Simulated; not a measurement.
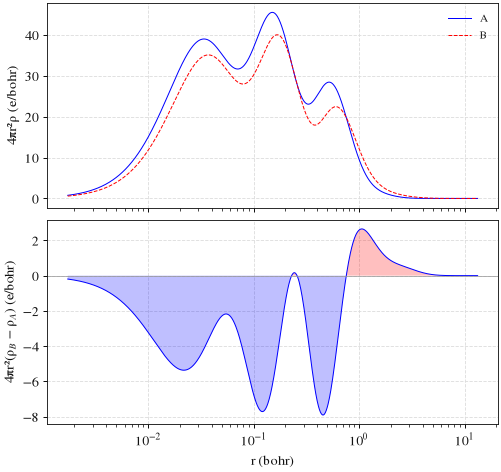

Two nuclei with the same 29 electrons, [Ar] 3d10 4s1 (high spin), were computed: Cu; Ge³⁺. Level of theory: non-relativistic Kohn-Sham, LB94 model potential, spin-polarised, spherical densities, point nucleus. Computed with the in-house radial solver.

The plot shows both radial densities and the radial density of run B less that of run A; on the logarithmic r axis, areas aren't charges.

Which run is A and which is B? Where does the charge move?

A is Ge³⁺; B is Cu. B holds 3.2 electrons more than A where the difference is positive (most at r = 1.1 bohr) and 3.2 electrons fewer where it is negative (most at r = 0.46 bohr), with no net change. The larger nuclear charge draws every shell in.

Time and hardware: of two timed runs behind this, the shorter needed 6 s of wall time and the longer 7.7 s, on one thread (processor not recorded).
